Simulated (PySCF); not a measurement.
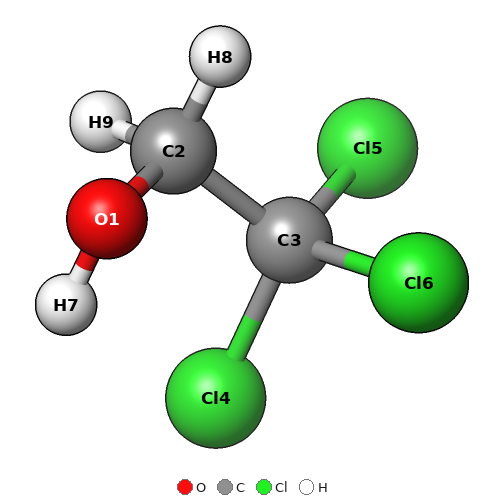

The computed structure is the end point of a GFN2-xTB optimisation. No frequency run is at hand to confirm it as a minimum. Properties computed with B3LYP/pcJ-1 indirect spin-spin coupling, non-relativistic, gas phase (PySCF 2.14.0). Isotopes: 13C, 1H, 17O.

Give the spin–spin coupling constants of these pairs, with the number of bonds between them: C2/H9, C2/C3, O1/H9, C2/H7.

```tsv
pair	bonds apart	J (Hz)
C2, H9	1	154.9
C2, C3	1	43.1
O1, H9	2	−2.7
C2, H7	2	−3.2
```

Cost: the B3LYP/pcJ-1 indirect spin-spin coupling run behind this (9 atoms in its input) took 39 s of wall time on one thread (processor not recorded).
